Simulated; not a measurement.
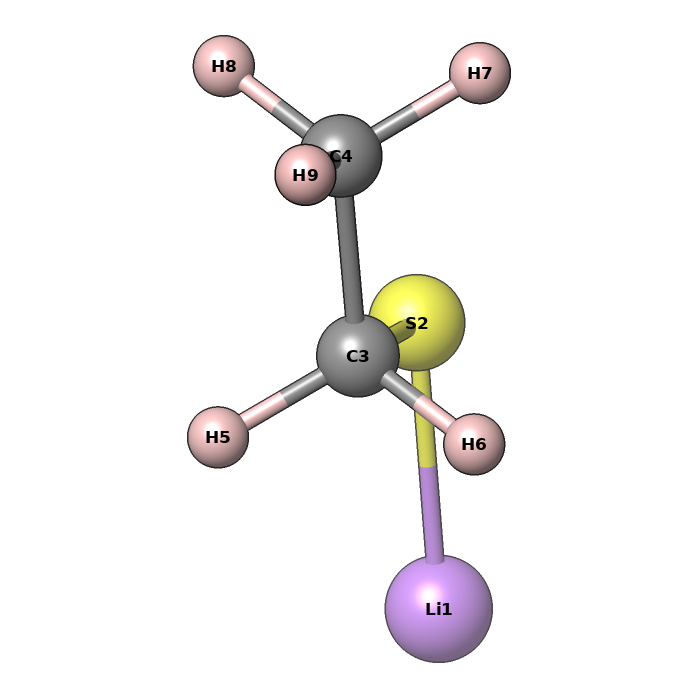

S2 lies behind C3. The molecule seen a little off the C3–S2 bond, C3 in front. Depth is shown by fading: the farther an atom, the more it takes the colour of the background. Computed geometry: PBE0-D4/def2-TZVP optimisation. No frequency run is at hand to confirm it as a minimum.

Q: What is the torsion angle C4–C3–S2–Li1? The sign is positive where the front bond must turn clockwise to cover the back bond.

A: 180°, antiperiplanar (anti).

The PBE0-D4/def2-TZVP run behind this (9 atoms in its input) took 33 s (wall time) on 2 threads of Intel Xeon Platinum 8175M. The host was shared, and the program was a development build.
